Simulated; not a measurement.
# SiC/AlN/NbN: a contact from a semiconductor to a metal, part 4 of 6

Aim: where the metal's Fermi level sits in the semiconductor's gap in SiC/AlN/NbN, and what the stack passes. The semiconductor is SiC zinc blende(111), undoped, with its far face capped by hydrogen, and the metal is NbN rock salt(111), with AlN wurtzite(0001) between them (whole bilayers). After relaxation the nearest pair at the metal is N–Al at 1.86 Å, along the normal. The common net has a side of 3.097 Å, which strains the semiconductor by +0.0 %, the layer between by -1.1 % and the metal by -0.9 %, against typed lattice constants near PBE's. The first steps treat the bulk crystals alone.

PBE DFT, plane waves, PAW files (the session's first sound run).

So far. Step 4 (Relaxation): The largest force component on a free atom ends at 0.0067 eV/Å. The work functions of the outer faces are 1.94 and 5.68 eV.

### 5. T(E) from the semiconductor into the metal, atomic planes in the barrier 4, gap between the electrodes 6.89 Å

This step: PBE DFT, plane waves, PAW files; ballistic transmission by layer matching between semi-infinite leads.

System of this step: SiC/AlN/NbN. The cell holds 33 atoms: 7 C, 7 Si, 9 N, 2 Al, 7 Nb and 1 H. Cell: a = 3.097 Å, b = 3.097 Å, c = 54.413 Å, α = 90.0°, β = 90.0°, γ = 120.0°. Regions: left electrode, 14 atoms (7 C and 7 Si); barrier, 4 atoms (2 N and 2 Al); right electrode, 14 atoms (7 N and 7 Nb). Vacuum lies along c.

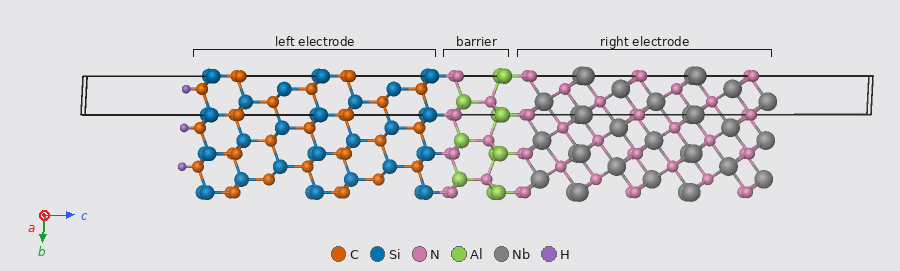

The cell of this step (carbon orange, silicon blue, nitrogen pink, aluminium green, niobium grey, hydrogen purple). 1×3×1 cells are drawn. Some periodic images of atoms are drawn too.

The semiconductor is one lead and the metal the other. The lead's open channels mark its band edges against the Fermi level.

Contents of input.yaml:

```yaml
crystal:
  lattice:
    - [3.097, 0.0, 0.0]
    - [-1.5485, 2.6820806755, 0.0]
    - [0.0, 0.0, 54.4134106851]
  atoms:
    - { symbol: C, position: [0.66666667, 0.33333333, 0.1488603618] }
    - { symbol: Si, position: [0.0, 0.0, 0.1604771549] }
    - { symbol: C, position: [0.0, 0.0, 0.1953318547] }
    - { symbol: Si, position: [0.33333333, 0.66666667, 0.2069486478] }
    - { symbol: C, position: [0.33333333, 0.66666667, 0.2418033477] }
    - { symbol: Si, position: [0.66666667, 0.33333333, 0.2534201408] }
    - { symbol: C, position: [0.66666667, 0.33333333, 0.2882748406] }
    - { symbol: Si, position: [0.0, 0.0, 0.2998916337] }
    - { symbol: C, position: [0.0, 0.0, 0.3347463336] }
    - { symbol: Si, position: [0.33333333, 0.66666667, 0.3463631267] }
    - { symbol: C, position: [0.33333333, 0.66666667, 0.3812178265] }
    - { symbol: Si, position: [0.66666667, 0.33333333, 0.3928346196] }
    - { symbol: C, position: [0.66666667, 0.33333333, 0.4280185555] }
    - { symbol: Si, position: [0.0, 0.0, 0.4386737863] }
    - { symbol: "N", position: [0.0, 0.0, 0.4721025859] }
    - { symbol: Al, position: [0.33333333, 0.66666667, 0.4843251027] }
    - { symbol: "N", position: [0.33333333, 0.66666667, 0.5187713365] }
    - { symbol: Al, position: [0.0, 0.0, 0.5309663412] }
    - { symbol: "N", position: [0.0, 0.0, 0.5652192518] }
    - { symbol: Nb, position: [0.33333333, 0.66666667, 0.5865879232] }
    - { symbol: "N", position: [0.66666667, 0.33333333, 0.6105215839] }
    - { symbol: Nb, position: [0.0, 0.0, 0.6342337348] }
    - { symbol: "N", position: [0.33333333, 0.66666667, 0.6579458856] }
    - { symbol: Nb, position: [0.66666667, 0.33333333, 0.6816580364] }
    - { symbol: "N", position: [0.0, 0.0, 0.7053701872] }
    - { symbol: Nb, position: [0.33333333, 0.66666667, 0.729082338] }
    - { symbol: "N", position: [0.66666667, 0.33333333, 0.7527944888] }
    - { symbol: Nb, position: [0.0, 0.0, 0.7765066396] }
    - { symbol: "N", position: [0.33333333, 0.66666667, 0.8002187905] }
    - { symbol: Nb, position: [0.66666667, 0.33333333, 0.8239309413] }
    - { symbol: "N", position: [0.0, 0.0, 0.8476430921] }
    - { symbol: Nb, position: [0.33333333, 0.66666667, 0.8713552429] }
    - { symbol: H, position: [0.66666667, 0.33333333, 0.1286447571] }
kpoints:
  mp_grid: { grid: [12, 12, 1] }
scf:
  occupations: { method: fermi_dirac, width: 0.1 }
  max_iter: 150
hamiltonian:
  xc: pbe
efield:
  axis: 3
  dipole_correction: true
output:
  transmission:
    kmesh: [18, 18]
    e_range: [-2.5, 2.5]
    de: 0.05
    leads: [[5, 7], [25, 27]]
  dos: { projected: true, e_range: [-6, 5], de: 0.05 }
  write_potential: true
  write_density: true
  volumetric_format: npy
  elf: true
```

Run with:

```sh
$ dft run input.yaml --threads 4 --pin off --max-ram 16384MiB --backend cpu --events-out ev --progress --plain --runs-dir out
```

Numbers of over 12 decimals in the logs are rounded to 6 here.

The program printed:

```text
[...]
Crystal: 33 atoms, lattice volume = 451.980 Å³
Basis set: ecut = 420 eV, 8809 PW (Γ)
Bands: 133, of which v1, the nominal top of the filled ones, is band 100 counted from 1 (99 counted from 0)
Symmetry: 6 space group operations
[...]
k-points: 19 of 144 (time reversal used)
[...]
SCF iter   1: F=—  HF=-42640.757624 eV  |F-HF|=—  |Δ(HF+E_count)|=         —  Δρ=7.26e-3  dr2=1.40e1  ethr=1.77e-3  p=-0.089 e·Å  D=-3.58e-2 V/Å  ΔV_dip=1.95 eV  dr2_dipole=7.36e0  V_vac-E_F(+/−)=4.98/3.06 eV  ⟨swp⟩=8.1  Hψ=12499  notcnv=0  defer=66
[...]
SCF iter  21: F=-42640.435250 eV  HF=-42640.435251 eV  |F-HF|=1.12e-7  |Δ(HF+E_count)|=   1.17e-9  Δρ=1.59e-6  dr2=8.79e-8  ethr=5.03e-11  p=-0.096 e·Å  D=-3.84e-2 V/Å  ΔV_dip=2.09 eV  dr2_dipole=3.27e-8  V_vac-E_F(+/−)=4.82/2.74 eV  ⟨swp⟩=25.1  Hψ=12962  notcnv=0
WARN: efield: at this solve's end the planar-averaged density reaches 8.19e-4 e/Å³ inside the ramp window [0.9316, 0.0684] (bound 1e-5 e/Å³); the window's nearer edge stands 3.28 Å from this solve's nearest atom along the axis. Its work functions, free energy, forces, stress, dipole, levels and responses can be off, and this figure does not tell by how much. The cell may have no vacuum along `efield.axis`. A short vacuum, a low `basis.ecutwfc` or `basis.ecutrho_ratio` and negative occupations (`scf.occupations.method`) can put density there. See the manual's quickstart, § The vacuum guard
SCF 1 converged in 21 iterations: F = -42640.435250 eV  dr2 = 8.79e-8
[...]
transmission: 183 of 1813 steps passed
transmission: 363 of 1813 steps passed
[...]
transmission: 1813 of 1813 steps passed
WARN: The output density's exchange-correlation potential varies sharply where the density is thin. Do not read a vacuum level from v_tot or v_xc, or from such a field of the output density. On a cell that repeats whose density bears no net charge and no dipole along the vacuum's axis use v_es (v_loc + v_h of the components); under efield.dipole_correction with no amplitude use v_es + v_field, which holds any externa [...]
SCF converged after 21 iterations
Free energy (F): -42640.435250 eV
[...]
Internal energy: -42640.166297 eV  (E = F + TS)
E sigma→0 (E₀):  -42640.300774 eV
Entropy (-TS):   -0.268953 eV (-8.150 meV/atom)
Fermi energy:    10.360594 eV
Dipole field:    D = -0.038286 V/Å  (p = -0.095630 e·Å, saw-weighted, corrected)
Work function:   Φ+ = 4.8122 eV (in doubt: plateau slope 9.0e-2 eV/Å)   Φ− = 2.7422 eV
[...]
Vacuum region:   at the solve's end the planar-averaged density reaches 8.19e-4 e/Å³ inside the ramp window [0.9316, 0.0684] (bound 1e-5 e/Å³)
[...]
--- Band table (eV; the first three rows and the last of 19) ---
  k-point 0: bands = [... 96 lower, 9.0651, 9.0651, 9.4778, 9.6038, 9.6038, 9.6159, 10.0712, 10.2331, ... 29 higher]
  k-point 1: bands = [... 96 lower, 9.1936, 9.2873, 9.4097, 9.6655, 9.8048, 9.8120, 10.1097, 10.2948, ... 29 higher]
  k-point 2: bands = [... 96 lower, 9.3197, 9.5374, 9.6981, 9.7586, 10.0921, 10.2560, 10.3169, 10.6387, ... 29 higher]
  k-point 18: bands = [... 96 lower, 10.0047, 10.1898, 10.3512, 10.6262, 10.9725, 11.0281, 11.0468, 11.4607, ... 29 higher]
--- Transmission ---
  basis      : 73 plane waves across, 49 finite elements along
  points     : 37, standing for a mesh of 18 x 18
  energies   : 101 from -2.500000 to 2.500000 eV about the Fermi level, 0.050000 eV apart; the leads are filled to 0.000000 eV, and channels, transmission and decay are at 0.000000 eV
  crystal 0  : C1Si1, at the sites [5, 7], period 2.5287 Å, over 15.17 Å; its Hamiltonian steps by up to 126.7 meV: too much for a lead, lay more layers or, if its atoms are ordered, name the step of that order
    offset         : up to 0.0000 Å between an atom of the period and one for which it stands
    channels       : 2.777778e-2 a spin
    conductance    : none, the energies end too early or step too widely for 300 K: set another output.transmission.e_range or a lower de, or, where they end at an eighth of basis.ecutwfc, a higher one
    slowest decay  : 0.0661 /Å at (0.4444, 0.0556)
  crystal 1  : Nb1N1, at the sites [25, 27], period 2.5805 Å, over 15.48 Å; its Hamiltonian steps by up to 77.0 meV: too much for a lead, lay more layers or, if its atoms are ordered, name the step of that order
[...]
channels       : 1.691358e0 a spin
[...]
slowest decay  : 0.0096 /Å at (0.2778, 0.1667)
  junction   : crystal 0 to crystal 1, 16.95 to 39.54 Å
    transmission   : 1.636807e-4 a spin
[...]
```

The job ended after 4.5 min (4 threads of Arm Neoverse V1, shared host; peak memory 2.3 GiB).

This run has no spin polarisation although its electron count is odd.

This step gave:

```yaml
free_energy: -42640.4353 eV
fermi_energy: 10.36 eV
level_to_which_the_leads_are_filled: 0 eV from the Fermi level
transmission_at_the_fermi_level_a_spin_zone_mean: 1.64e-4
channels_of_the_lower_lead: 0.02778
channels_of_the_upper_lead: 1.691
potential_step_in_the_lower_lead: 126.7 meV
potential_step_in_the_upper_lead: 77 meV
```

One spin. The transmission, zone mean by energy, zero at the Fermi level:

| energy (eV) | transmission, zone mean |
| --- | --- |
| -2.500 | 6.9e-4 |
| -2.000 | 2.1e-4 |
| -1.500 | 0 |
| -1.000 | 0 |
| -0.500 | 0 |
| 0.000 | 1.6e-4 |
| 0.500 | 0.00107 |
| 1.000 | 0.00237 |
| 1.500 | 0.0128 |
| 2.000 | 0.0402 |
| 2.400 | 0.139 |
| 2.500 | 0.137 |

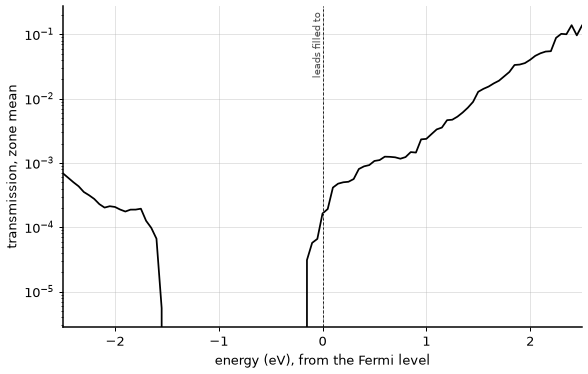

Transmission, zone mean against energy.

One spin. Table of open channels, zone mean by energy, zero at the Fermi level:

| energy (eV) | lower lead | upper lead |
| --- | --- | --- |
| -2.5000 | 0.972 | 0.694 |
| -2.2500 | 0.620 | 0.824 |
| -2.0000 | 0.435 | 0.975 |
| -1.7500 | 0.213 | 1.09 |
| -1.5000 | 0 | 1.17 |
| -1.2500 | 0 | 1.35 |
| -1.0000 | 0 | 1.46 |
| -0.7500 | 0 | 1.46 |
| -0.5000 | 0 | 1.63 |
| -0.2500 | 0 | 1.83 |
| 0.0000 | 0.0278 | 1.69 |
| 0.2500 | 0.0648 | 1.84 |
| 0.5000 | 0.139 | 1.91 |
| 0.7500 | 0.176 | 2.15 |
| 1.0000 | 0.306 | 2.30 |
| 1.2500 | 0.343 | 2.38 |
| 1.5000 | 0.472 | 2.56 |
| 1.7500 | 0.528 | 2.12 |
| 2.0000 | 0.602 | 2.12 |
| 2.2500 | 0.713 | 1.66 |
| 2.5000 | 0.898 | 1.52 |

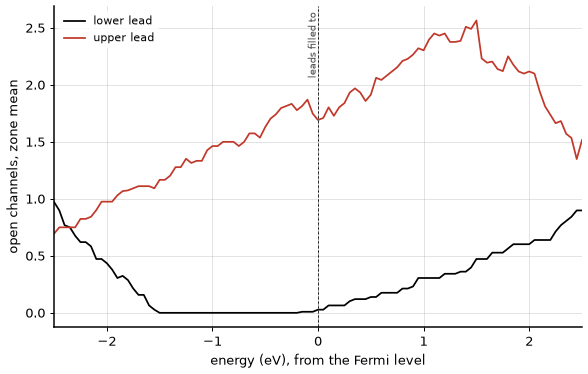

Open channels, zone mean against energy.

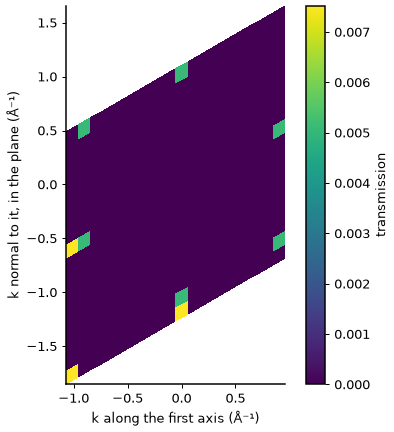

Transmission over k1 and k2. At 0.0000 eV from the Fermi level.

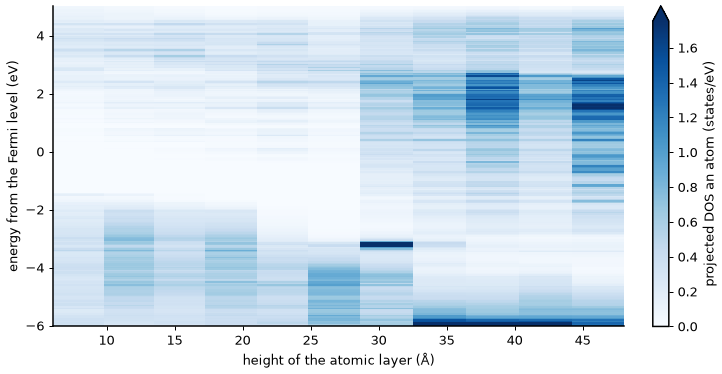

Projected DOS an atom over height of the atomic layer and energy from the Fermi level. Layers: H C Si C Si C Si C Si C Si C Si C Si N Al N Al N Nb N Nb N Nb N Nb N Nb N Nb N Nb; projections on atoms miss part of the total, and the computed bands can run out at the top of the range; a column is the mean of 3 neighbouring layers, the last of those left over.

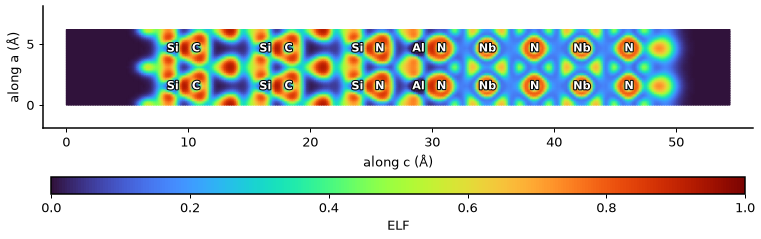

ELF in the ca plane at fractional y = 1.000, with atoms of Si and C and N and Al and Nb within 0.2 Å of it. It is the smooth field of the valence electrons, not physical close to the nuclei. The map starts off the cell's origin, so that atoms lie inside it.

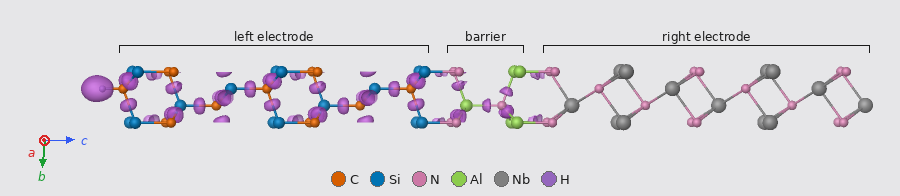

Surface of ELF = 0.85.

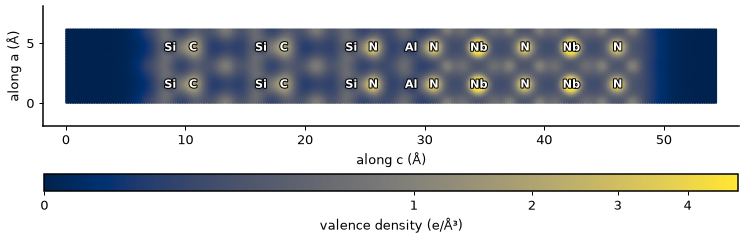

Valence density in the ca plane at fractional y = 1.000, with atoms of Si and C and N and Al and Nb within 0.2 Å of it. It is the smooth field of the valence electrons, not physical close to the nuclei. The map starts off the cell's origin, so that atoms lie inside it. The colour scale is stretched toward low values.

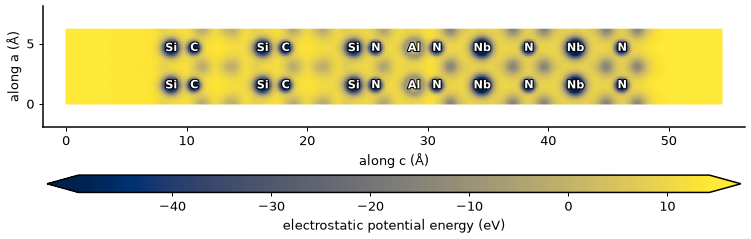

Electrostatic potential energy in the ca plane at fractional y = 1.000, with atoms of Si and C and N and Al and Nb within 0.2 Å of it. With pseudopotentials it is smooth inside the atoms' cores, unlike the true potential. The map starts off the cell's origin, so that atoms lie inside it.

The semiconductor's channels close between -1.55 and -0.15 eV. In the worse lead the potential repeats within 127 meV, which the program flags as too much for a lead, so a field runs through the lead, as a polar stacking gives, or the lead is short. At one or more of this run's solves the program warned of density in the dipole ramp over its bound, where dipole, forces and levels can be off.

[end of part 4 of 6]

[Logs are printed without paths, hosts, clocks, repeated set-up lines and the standing remarks that a program may print on its own settings, such as how far it seeks lower states.]

[Hosts, paths, dates, database ids (printed as entryN), source tags and the programs' standing remarks are cut or masked in the printed files.]
